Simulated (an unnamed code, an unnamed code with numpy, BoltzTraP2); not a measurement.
# What limits the mobility in Ba2TeSe (invented, CuAu-ordered zincblende type)

Estimate the carrier mobilities of Ba2TeSe (invented, CuAu-ordered zincblende type) from masses, dielectric constants, phonons and deformation potentials. The cell was relaxed beforehand at this level; its volume lies 9.7 % under that of the starting entry.

Main program and level: unnamed code; DFT PBE, scalar-relativistic, plane waves, PAW.

**1. The starting structure**

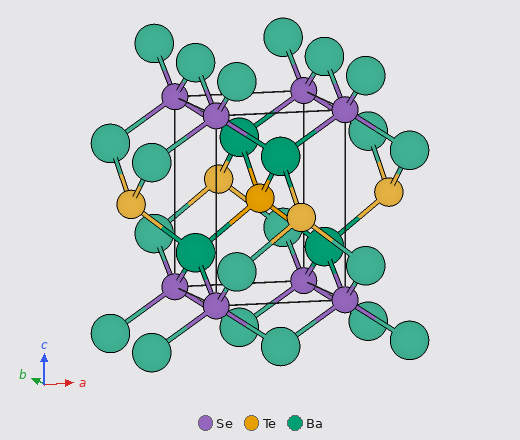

Start, viewed slightly off an axis; selenium purple, tellurium orange, barium teal. Some periodic images of atoms are drawn too.

**2. Tighter thresholds**

The runs that follow take small differences, which need a base closer to rest than an ordinary relaxation gives.

Input file input.yaml:

```yaml
crystal:
  lattice:
    - [5.3425293588, 0.0, 0.0]
    - [0.0, 5.3425293588, 0.0]
    - [0.0, 0.0, 7.5877227039]
  atoms:
    - { symbol: Se, position: [0.0, 0.0, 0.0] }
    - { symbol: Te, position: [0.5, 0.5, 0.5] }
    - { symbol: Ba, position: [0.0, 0.5, 0.2295779176] }
    - { symbol: Ba, position: [0.5, 0.0, 0.7704220824] }
kpoints:
  mp_grid: { grid: [6, 6, 4] }
hamiltonian:
  xc: pbe
scf:
  occupations: { method: fixed }
output:
  forces: true
  stress: true
  eigenvalues: true
  write_density: true
  write_potential: true
  elf: true
  volumetric_format: npy
relax:
  adjacent_minimum: "off"
  f_tol: 0.001
  max_steps: 60
  cell: { stress_tol: 0.01 }
```

Started as:

```bash
$ dft run input.yaml --threads 2 --pin off --max-ram 5120MiB --backend cpu --events-out ev --progress --plain --runs-dir out
```

Numbers of over 12 decimals in the logs are rounded to 6 here.

Output:

```text
Engine: dft, x86_64-unknown-linux-gnu
Pseudopotentials: kind: paw
Pseudopotential: Se, paw, valence charge 16, recommended cutoff 420 eV (normal), Se.paw
Pseudopotential: Te, paw, valence charge 16, recommended cutoff 420 eV (normal), Te.paw
Pseudopotential: Ba, paw, valence charge 10, recommended cutoff 420 eV (normal), Ba.paw
Functional definition: PBE
  parameter kappa = 0.804
[...]
F+E_penalty+E_count = -24354.85903762 eV   max|allowed force component| = 2.645e-4 eV/Å   (the final SCF, on the basis selected at the relaxed cell)
  cell:  # Å, volume = 216.5975 Å³
    - [5.352294, 0.0, 0]
    - [0.0, 5.352294, 0.0]
    - [0, 0.0, 7.560899]
  atoms:
    - { symbol: Se, position: [0, 0.0, 0] }
    - { symbol: Te, position: [0.5, 0.5, 0.5] }
    - { symbol: Ba, position: [0, 0.5, 0.229503] }
    - { symbol: Ba, position: [0.5, 0.0, 0.770497] }
[key lines of the parts left out:]
SCF converged after 6 iterations
Free energy (F): -24354.859038 eV
Fermi energy:    3.282539 eV
P = ⅓ Tr σ = -0.0016 GPa (-0.016 kbar)
```

Wall time 40 s (2 threads of Intel Xeon Platinum 8488C (Sapphire Rapids), shared host); peak memory 0.61 GiB; 79 s of CPU time.

Relaxation path:

| step | energy less that of the first step (eV) | largest force component (eV/Å) | pressure (GPa) | volume (Å³) |
| --- | --- | --- | --- | --- |
| 1 | 0.0000 | 0.0029 | 0.00 | 216.57 |
| 2 | 0.0000 | 0.0019 | 0.00 | 216.58 |
| 3 | 0.0000 | 0.0020 | 0.00 | 216.59 |
| 4 | 0.0000 | 0.0003 | 0.00 | 216.60 |
| 5* | 0.0000 | 0.0003 | 0.00 | 216.60 |

Relaxation steps marked * repeat the geometry before them on a plane-wave basis chosen anew for their cell, so energy and pressure can jump there.

The run keeps the 8 symmetry operations that it works with, so distortions that break them were not tested.

| conventional cell, symmetrised | before | after | change |
| --- | --- | --- | --- |
| a (Å) | 5.343 | 5.352 | +0.2 % |
| b (Å) | 5.343 | 5.352 | +0.2 % |
| c (Å) | 7.588 | 7.561 | -0.4 % |
| volume (Å³/atom) | 54.14 | 54.15 | +0.0 % |

The relaxed structure:

```xyz
4
Lattice="5.3523 0.0000 0.0000 0.0000 5.3523 0.0000 0.0000 0.0000 7.5609" Properties=species:S:1:pos:R:3 pbc="T T T"
Se    0.0000    0.0000    0.0000
Te    2.6761    2.6761    3.7804
Ba    0.0000    2.6761    1.7352
Ba    2.6761    0.0000    5.8257
```

This step gave:

* free energy: -24354.8590 eV
* pressure: -0.001641 GPa
* energy per atom: -6088.7148 eV
* volume per atom: 54.15 Å³
* VBM k: 0, 0, 0
* CBM k: 0, 0, 0
* gap on the ground-state mesh: 2.369 eV
* direct gap on the ground-state mesh: 2.369 eV

The cell grew by 0.0 % in volume.

**3. Curvature at the band edges**

The curvature is taken from levels at small steps around each extremum, in 13 directions and at two step lengths.

Input file input.yaml:

```yaml
crystal:
  lattice:
    - [5.3522940511, 0.0, 0.0]
    - [0.0, 5.3522940511, 0.0]
    - [0.0, 0.0, 7.5608990633]
  atoms:
    - { symbol: Se, position: [0.0, 0.0, 0.0] }
    - { symbol: Te, position: [0.5, 0.5, 0.5] }
    - { symbol: Ba, position: [0.0, 0.5, 0.2295027462] }
    - { symbol: Ba, position: [0.5, 0.0, 0.7704972538] }
kpoints:
  mp_grid: { grid: [6, 6, 4] }
hamiltonian:
  xc: pbe
scf:
  occupations: { method: gaussian, width: 0.01 }
  n_extra_bands: 10
output:
  eigenvalues: true
  eigenstates:
    kpoints:
      - [0.0, 0.0, 0.0]
      - [0.006814752, 0.0, 0.0]
      - [0.0, 0.006814752, 0.0]
      - [0.0, 0.0, 0.009626836]
      - [0.004818758, 0.004818758, 0.0]
      - [0.004818758, -0.004818758, 0.0]
      - [0.004818758, 0.0, 0.006807201]
      - [0.004818758, 0.0, -0.006807201]
      [... 204 more points cut here ...]
checkpoint:
  read: start.run
  write: ck
  compress: false
  write_wavefunctions: false
  write_every: 100000
```

Output:

```text
Warning: checkpoint.read: basis.xc_grid differs: saved 2, current 1 (points along each axis for each point of the dense box; where the key is left out runs that use forces, runs that use the stress, dielectric runs by a finite field, finite-displacement phonons, runs of phonons.displacement_patterns under a GGA or a meta-GGA, phonons by method: dfpt, dielectric runs by the response, runs on support functions, runs on [...]
[...]
--- Band table (eV; the first three rows and the last of 30) ---
  k-point 0: bands = [... 22 lower, 2.6450, 2.7176, 3.2826, 3.2826, 5.6519, 6.3384, 7.3134, 7.6112, ... 6 higher]
  k-point 1: bands = [... 22 lower, 2.6878, 2.6878, 3.2152, 3.2152, 6.0565, 6.4123, 7.3614, 7.6841, ... 6 higher]
  k-point 2: bands = [... 22 lower, 2.7435, 2.7435, 3.1355, 3.1355, 6.4885, 6.7469, 7.3035, 7.3766, ... 6 higher]
  k-point 29: bands = [... 22 lower, 2.8270, 2.8270, 3.1768, 3.2345, 6.1627, 6.3978, 7.0954, 7.0954, ... 6 higher]
[key lines of the parts left out:]
SCF converged after 3 iterations
Free energy (F): -24354.859104 eV
Fermi energy:    4.467238 eV
```

It took 59 s on 2 threads; peak memory 1.1 GiB; 1.9 min of CPU time.

Numbers from this step:

```
free energy                     : -24354.8591 eV
gap                             : 2.369 eV
least direct gap at the extrema : 2.369 eV
```

Principal masses from central differences at 0.008 and 0.03 1/Å; none where several bands meet, where no mass tensor could be fitted or where the gap at the point is too small for a parabola. Band extrema:

| band | point | k1 | k2 | k3 | valleys in the zone | degeneracy | E - E_VBM (eV) | direct gap there (eV) | m1 (m_e) | m2 (m_e) | m3 (m_e) | DOS mass of one valley (m_e) | conductivity mass (m_e) | non-parabolicity (1/eV) |
| --- | --- | --- | --- | --- | --- | --- | --- | --- | --- | --- | --- | --- | --- | --- |
| conduction | Γ | 0 | 0 | 0 | 1 | 1 | 2.369 | 2.369 | 0.354 | 0.411 | 0.411 | 0.391 | 0.39 | - |
| conduction | A | -0.5 | -0.5 | -0.5 | 1 | 1 | 2.88 | 2.928 | 1.1 | 1.1 | 12.7 | 2.49 | 1.58 | - |
| valence | Γ | 0 | 0 | 0 | 1 | 2 | 0 | 2.369 | - | - | - | - | - | - |
| valence | A | -0.5 | -0.5 | -0.5 | 1 | 1 | -0.0481 | 2.928 | 1.48 | 1.48 | 18.3 | 3.43 | 2.14 | - |

The refined gap is 2.369 eV, within a few meV of the value on the ground-state mesh. Spin–orbit coupling is left out, and with these heavy atoms it can move the edges and change the masses.

**4. Deformation potentials**

Levels of different cells share no zero. Differences between bands need none; single edges are taken against the potential at the nuclei and a deep semicore band.

This step: DFT PBE, scalar-relativistic, plane waves, PAW (unnamed code with numpy post-processing).

Numbers from this step:

```
modulus for uniform scaling (Voigt)     : 20.9 GPa
conduction volume potential             : -1.41 eV, from the deepest semicore band
valence volume potential                : -0.323 eV, from the deepest semicore band
longitudinal constants                  : 26.4, 26.4, 22 GPa, along x, y and z of the run's Cartesian frame, ions relaxed
effective acoustic potentials           : 1.39, 1.19 eV, electrons and holes, as the scattering model takes them: the volume part, with a shear part where a uniaxial potential or b and d were obtained; below cubic symmetry the r.m.s. over the strain directions that were run, each counted once
bulk modulus                            : 20.9 GPa
volume deformation potential of the gap : -1.087 eV, dE_gap/dlnV
pressure coefficient of the gap         : 58.1 meV/GPa
```

Central differences at +-0.005; hydro per unit volume strain; mean over a degenerate set; potential at the nuclei: smooth potential under a Gaussian of 0.2 Å, mean over atoms; neither reference gives absolute potentials. Deformation, by row:

| strain | band | point | kx (Å⁻¹) | ky (Å⁻¹) | kz (Å⁻¹) | dE/d(strain), from the electrostatic potential at the nuclei (eV) | the same from the deepest semicore band (eV) | lowest branch less the mean (eV) | highest branch less the mean (eV) |
| --- | --- | --- | --- | --- | --- | --- | --- | --- | --- |
| hydro | conduction | Γ | 0 | 0 | 0 | 0.44 | -1.41 | - | - |
| hydro | conduction | A | -0.587 | -0.587 | -0.416 | 1.573 | -0.276 | - | - |
| hydro | valence | Γ | 0 | 0 | 0 | 1.527 | -0.323 | 0 | 0 |
| xx | conduction | Γ | 0 | 0 | 0 | 0.623 | -1.39 | - | - |
| xx | conduction | A | -0.587 | -0.587 | -0.416 | 1.382 | -0.631 | - | - |
| xx | valence | Γ | 0 | 0 | 0 | 1.029 | -0.984 | -1.032 | 1.032 |
| zz | conduction | Γ | 0 | 0 | 0 | 0.158 | -1.392 | - | - |
| zz | conduction | A | -0.587 | -0.587 | -0.416 | 2.027 | 0.476 | - | - |
| zz | valence | Γ | 0 | 0 | 0 | 2.456 | 0.906 | 0 | 0 |

One per cent more volume, by uniform scaling, moves the gap of 2.37 eV by -11 meV.

**5. Linear response at Γ**

The response to fields and displacements at Γ gives ε∞, the Born charges and the optical modes.

This step: DFT PBE, scalar-relativistic, plane waves, PAW (unnamed code).

input.yaml, the sections that differ from step 3:

```yaml
scf:
  occupations: { method: fixed }
output:
  eigenvalues: true
phonons:
  method: dfpt
  dielectric: true
  rigid_motions: translations
# crystal, kpoints, hamiltonian: as in step 3
# checkpoint: removed
```

Output:

```text
[...]
Crystal: 4 atoms, lattice volume = 216.597 Å³
Basis set: ecut = 420 eV, 4185 PW (Γ), exchange–correlation on 72×72×108 points (8 copies of the dense FFT grid, shifted against one another)
Bands: 32, of which v1, the nominal top of the filled ones, is band 26 counted from 1 (25 counted from 0)
Symmetry: 8 space group operations
k-points: 76 of 144 (irreducible under 1 space group operation, time reversal used)
[...]
optical modes at Γ + LO–TO along q̂ = [1.0000, 0.0000, 0.0000]:
      ω (cm⁻¹)  modes    IR ((D/Å)²/amu)
[...]
optical modes at Γ + LO–TO along q̂ = [0.0000, 1.0000, 0.0000]:
      ω (cm⁻¹)  modes    IR ((D/Å)²/amu)
[...]
optical modes at Γ + LO–TO along q̂ = [0.0000, 0.0000, 1.0000]:
      ω (cm⁻¹)  modes    IR ((D/Å)²/amu)
[...]
104.74      2             1.4615
        107.10      1             0.0662
        119.66      2             5.7133
        150.31      1             3.5164
[key lines of the parts left out:]
SCF converged after 9 iterations
Free energy (F): -24354.859038 eV
Fermi energy:    3.282543 eV
```

Elapsed: 4.2 min, on 2 threads; peak memory 2.6 GiB.

Numbers from this step:

```
free energy : -24354.8590 eV
point group : -42m
```

ε∞:

```
3.91 0.00 0.00
0.00 3.91 0.00
0.00 0.00 3.94
```

ε₀ (ions relaxed, fixed cell):

```
6.58 0.00 0.00
0.00 6.58 0.00
0.00 0.00 6.60
```

Born charge (rows field, columns displacement) (e), principal values of the symmetric part by kind of site:

| atom | atoms with these values | low | middle | high | mean |
| --- | --- | --- | --- | --- | --- |
| Se1 | 1 | -2.20 | -2.20 | -2.08 | -2.16 |
| Te2 | 1 | -2.13 | -1.98 | -1.98 | -2.03 |
| Ba3 | 2 | 2.00 | 2.11 | 2.18 | 2.10 |

In full for Te2:

```
-1.98  0.00  0.00
 0.00 -1.98  0.00
 0.00  0.00 -2.13
```

No LO-TO term; unit eigenvectors of the mass-weighted matrix. Modes at Γ, with each element's share of the kinetic energy:

| mode | frequency (cm⁻¹) | symmetry | Se % | Te % | Ba % |
| --- | --- | --- | --- | --- | --- |
| 1 | 0.0 | - | 16 | 27 | 57 |
| 2 | 0.0 | - | 16 | 27 | 57 |
| 3 | 0.0 | - | 16 | 27 | 57 |
| 4 | 37.2 | E | 20 | 27 | 53 |
| 5 | 37.2 | E | 20 | 27 | 53 |
| 6 | 100.6 | A1 | 0 | 0 | 100 |
| 7 | 104.0 | - | 9 | 73 | 17 |
| 8 | 104.7 | - | 2 | 45 | 54 |
| 9 | 104.7 | - | 2 | 45 | 54 |
| 10 | 119.5 | - | 74 | 0 | 25 |
| 11 | 119.7 | - | 62 | 2 | 36 |
| 12 | 119.7 | - | 62 | 2 | 36 |

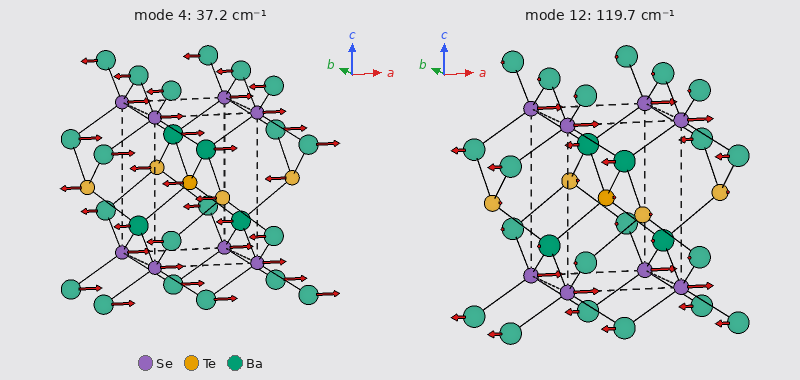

Displacement patterns of modes 4 and 12 at Γ; arrows are exaggerated. Some periodic images of atoms are drawn too.

The ions raise the dielectric constant from 3.92 to 6.58, as means over the axes. At Γ itself the modes leave out the LO-TO term; with it the longitudinal polar modes lie above their transverse partners.

**6. Models fed with these numbers**

The masses and dielectric data now enter closed formulas: Feynman's polaron for polar coupling, and, with the potentials and the stiffness, relaxation times for acoustic, polar and impurity scattering.

This step: DFT PBE, scalar-relativistic, plane waves, PAW (unnamed code with numpy post-processing).

Parabolic valleys; elastic rates added, polar scattering with in-scattering (Rode's ladder). Electrons at 300 K, model:

| n = N_ionised (cm^-3) | mobility (cm²/Vs) | \|S\| (uV/K) | conductivity (S/cm) | power factor (uW/cm K²) |
| --- | --- | --- | --- | --- |
| 1.00e15 | 61.6 | 978 | 0.00987 | 0.00945 |
| 1.00e16 | 61 | 781 | 0.0977 | 0.0597 |
| 1.00e17 | 58.2 | 588 | 0.933 | 0.323 |
| 1.00e18 | 51.6 | 400 | 8.27 | 1.33 |
| 1.00e19 | 46.7 | 212 | 74.9 | 3.38 |
| 1.00e20 | 43.9 | 70 | 704 | 3.46 |

Isotropic Froehlich model, one effective LO mode; binding, v, w, mass and radius near 0 K, while the mobility takes v and w at 300 K. Polarons, by row:

| carrier | Froehlich alpha | alpha hw (meV) | Feynman binding energy (meV) | v | w | model mass v²/w² (band masses) | radius (Å) | Hellwarth mobility at 300 K (cm²/Vs) |
| --- | --- | --- | --- | --- | --- | --- | --- | --- |
| electron | 1.75 | 32.5 | 33.4 | 3.16 | 2.71 | 1.36 | 43.3 | 44.7 |
| hole | 5.64 | 104 | 116 | 4.41 | 1.91 | 5.32 | 6.53 | 0.619 |

300 K, model. Mobility, electron, mobility against carriers:

| carriers (cm^-3) | mobility, electron, mobility (cm²/Vs) |
| --- | --- |
| 1.0e15 | 61.6 |
| 1.0e16 | 61 |
| 1.0e17 | 58.2 |
| 1.0e18 | 51.6 |
| 1.0e19 | 46.7 |
| 1.0e20 | 43.9 |

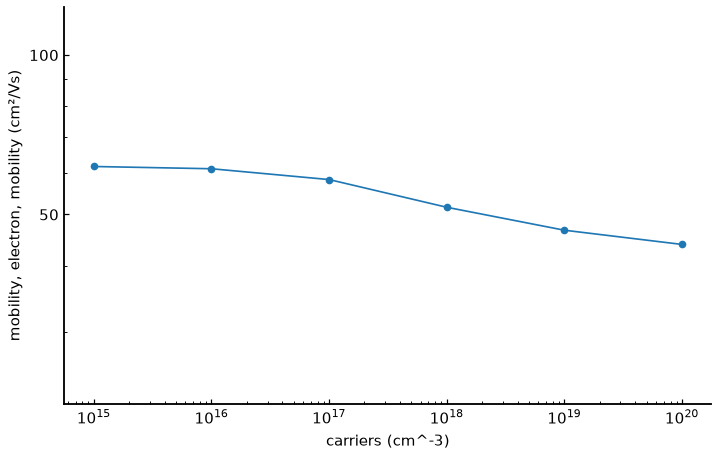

Mobility, electron, mobility against carriers.

Models at n = N_ionised = 1e16 cm^-3; no intervalley or optical deformation scattering. Table of electron mobility by temperature; values in cm²/Vs:

| temperature (K) | Hellwarth polaron | acoustic | polar optical | impurity | total |
| --- | --- | --- | --- | --- | --- |
| 100 | 129 | 42900 | 331 | 4660 | 265 |
| 150 | 76.5 | 23300 | 139 | 7340 | 128 |
| 200 | 59 | 15200 | 91.7 | 10300 | 87.9 |
| 300 | 44.7 | 8260 | 62.3 | 16700 | 61 |
| 400 | 38 | 5360 | 51.3 | 23700 | 50.4 |
| 500 | 34 | 3840 | 45.1 | 31400 | 44.3 |
| 700 | 28.9 | 2320 | 37.8 | 48000 | 36.9 |

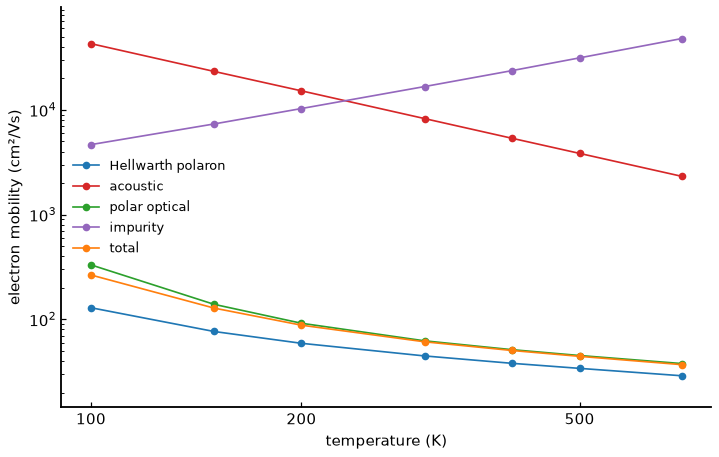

Electron mobility, plotted against temperature.

Models at n = N_ionised = 1e16 cm^-3; no intervalley or optical deformation scattering. Table of hole mobility, Hellwarth polaron by temperature:

| temperature (K) | hole mobility, Hellwarth polaron (cm²/Vs) |
| --- | --- |
| 100 | 1.3 |
| 150 | 0.812 |
| 200 | 0.69 |
| 300 | 0.619 |
| 400 | 0.592 |
| 500 | 0.574 |
| 700 | 0.544 |

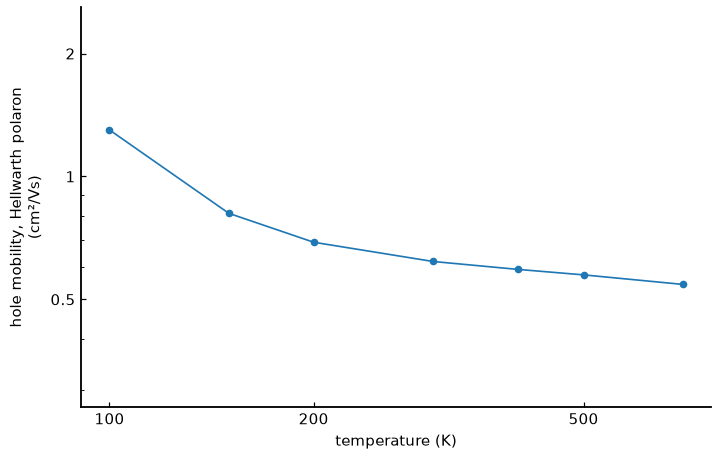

Hole mobility, Hellwarth polaron, plotted against temperature.

Formulas: α = (e²/4πε₀ħ)(1/ε∞ − 1/ε₀)√(m/2ħω) with the density-of-states mass of one valley; Feynman's variational v and w at temperature (Ōsaka), with Hellwarth's mobility on the conductivity mass; acoustic rate ∝ D² kT g(E)/C; Brooks–Herring impurities; elastic rates added at each energy, and the polar term solved with its in-scattering on Rode's ladder of energies E ± ħω; hydrogenic level 13.6 eV · m/ε₀² on the conductivity mass. The relaxation-time rows were computed again from the same inputs, since a first pass had left out the in-scattering and read low.

The models took:

| Property | Result |
| --- | --- |
| masses from | DFT PBE, scalar-relativistic, plane waves, PAW  |
| coupling from | DFT PBE, scalar-relativistic, plane waves, PAW  |
| ε∞ | 3.917  |
| ε static | 6.584  |
| LO energy | 18.51 meV, effective (Hellwarth-Biaggio B) |
| longitudinal modulus | 24.9 GPa |
| potential reference | deepest semicore band  |
| electron DOS mass | 0.391 m_e, one valley and band |
| electron conductivity mass | 0.39 m_e |
| electron valleys or bands | 1  |
| electron deformation potential | 1.39 eV (0.5 at least) |
| hole DOS mass | 4.04 m_e, one valley and band |
| hole conductivity mass | 3.94 m_e |
| hole valleys or bands | 2  |

**7. Outcome**

```yaml
electron_polaron: α = 1.75, binding 33.4 meV, Hellwarth mobility (polar modes) 44.7 cm²/Vs at 300 K
hole_polaron: α = 5.64, binding 116 meV, Hellwarth mobility (polar modes) 0.619 cm²/Vs at 300 K
electron_mobility_model_300_k_1e17_cm_minus3: 58.2 cm²/Vs
```

In words: The relaxation-time mobilities include in-scattering, computed again from the inputs after a first pass without it. Both carriers couple with intermediate strength, and form large polarons of raised mass. No relaxation-time mobility is given for the hole: its polar coupling is too strong for a scattering picture. The continuum model cannot tell whether a carrier traps itself on a few atoms, as holes do in many halides and oxides. Two models stand side by side: the polaron model dresses the carrier and counts polar modes alone, while the relaxation-time model keeps the bare mass and adds acoustic and impurity scattering, so their mobilities need not agree. Hellwarth's formula also reads low where kT is well under the phonon energy, by about 3kT/2ħω. For electrons at 300 K and 1e16 cm⁻³ the polar optical scattering limits the model's mobility. The pressure coefficient in the table follows from the strain along each axis, since pressure strains this cell unevenly. These are closed-form models on parabolic, isotropic bands, good for trends. They leave out intervalley, optical deformation and piezoelectric scattering, so where polar coupling is weak the mobilities can be several times too high, for holes up to ten times. Semilocal functionals usually give gaps that are too small, and light masses that are too light along with them. Spin–orbit coupling is left out, which can shift and split bands of the heavier elements. The structure was built on a prototype and is not known to exist; its stability against other structures was not tested. Below cubic symmetry pressure strains the axes unequally, so the pressure coefficient is built from the potentials along the axes and differs from −a/B.

[Launcher and loader lines and one remark on files are left out of these logs.]

[Logs are printed without paths, hosts, clocks, repeated set-up lines and the standing remarks that a program may print on its own settings, such as how far it seeks lower states.]

[Hosts, paths, dates, database ids (printed as entryN), source tags and the programs' standing remarks are cut or masked in the printed files.]
